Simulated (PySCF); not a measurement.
## Electronic structure of C5H10F2OSi2 in real space

| atom | x (Å) | y (Å) | z (Å) |
| --- | --- | --- | --- |
| C | -2.0638 | -1.3135 | -0.9459 |
| C | -2.2865 | -0.5745 | 0.1326 |
| Si | -1.0502 | 0.6617 | 0.8405 |
| C | 0.6995 | -0.0643 | 0.8869 |
| C | 1.4233 | -0.3408 | 1.9622 |
| O | 1.1198 | -0.2889 | -0.3855 |
| Si | 2.4849 | -0.9108 | -1.0223 |
| C | -0.9021 | 2.1003 | -0.4610 |
| F | -0.0571 | 3.0749 | -0.0188 |
| F | -2.1037 | 2.7154 | -0.6576 |
| H | -2.7929 | -2.0130 | -1.3253 |
| H | -1.1369 | -1.2555 | -1.4933 |
| H | -3.2344 | -0.6823 | 0.6454 |
| H | -1.4688 | 1.2341 | 2.1202 |
| H | 1.0338 | -0.1451 | 2.9429 |
| H | 2.4133 | -0.7602 | 1.8923 |
| H | 2.1230 | -0.8246 | -2.4303 |
| H | 3.6530 | -0.1039 | -0.6718 |
| H | 2.6802 | -2.2878 | -0.5633 |
| H | -0.5394 | 1.7895 | -1.4506 |

Geometry: GFN2-xTB.

Level of theory: PySCF, PBE0/pcSseg-1, SCF density, gas phase, non-relativistic.

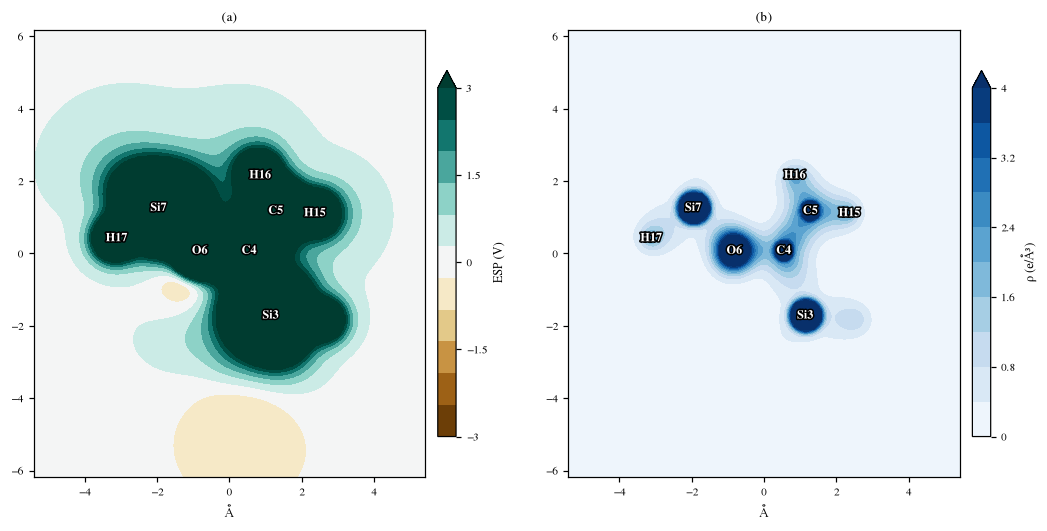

Figure 1. (a) molecular electrostatic potential; (b) electron density on the plane of atoms C5, C4 and O6.

Q: What do the fields say about this system?

A:
- The plane passes through Si, C, O and H nuclei.
- C–C (1.33 Å): the density is about 2.3 e/Å³ at the midpoint.
- C–O (1.36 Å): ρ is about 2.2 e/Å³ halfway, with its minimum of 1.9 e/Å³ about 0.5 Å from C.
- Si–O (1.63 Å): the density is about 1.1 e/Å³ at the midpoint.
- C–Si (1.89 Å): ρ at the midpoint is about 0.95 e/Å³.
- C–H (1.07 Å): ρ is about 2 e/Å³ halfway.
- In this plane, outside the dense part of the molecule, the potential is most negative (−0.8 V) near F10, which lies off the plane.

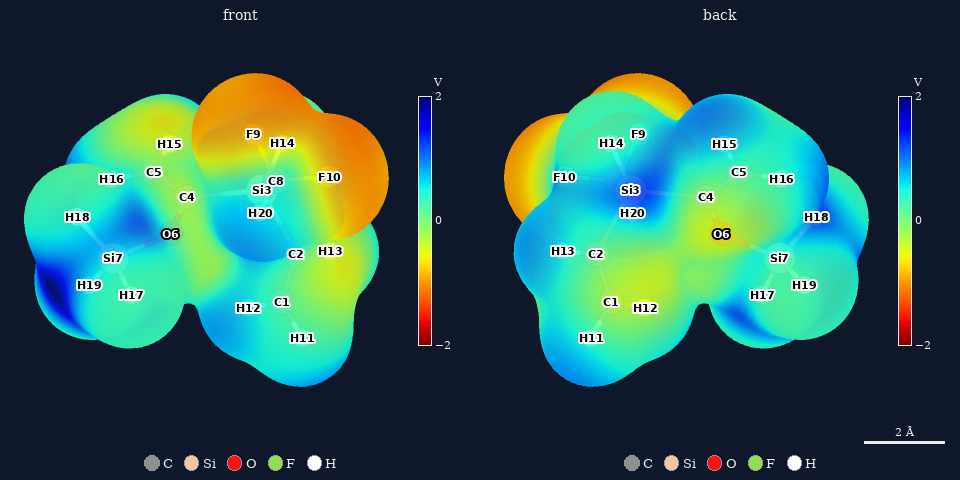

Figure 2. The molecular electrostatic potential painted on the density surface at 0.002 e/bohr³, seen from the front and from behind; the colour scale runs from red (negative) to blue (positive).

Q: Where is the surface potential most negative and most positive?

A: The most negative region (about −1.1 V, or −25 kcal/mol for a unit charge) lies over F9 and F10, the most positive (about +1.8 V, or +42 kcal/mol for a unit charge) over Si7.

Q: How polar is the molecule by this calculation?

A: Its dipole moment is 3.20 D.

Time and hardware: the PBE0/pcSseg-1 NMR shielding run behind this (20 atoms in its input) took 74 s of wall time on one thread of Arm Neoverse V1, with a peak memory of 1.1 GiB. The host was shared with other jobs.
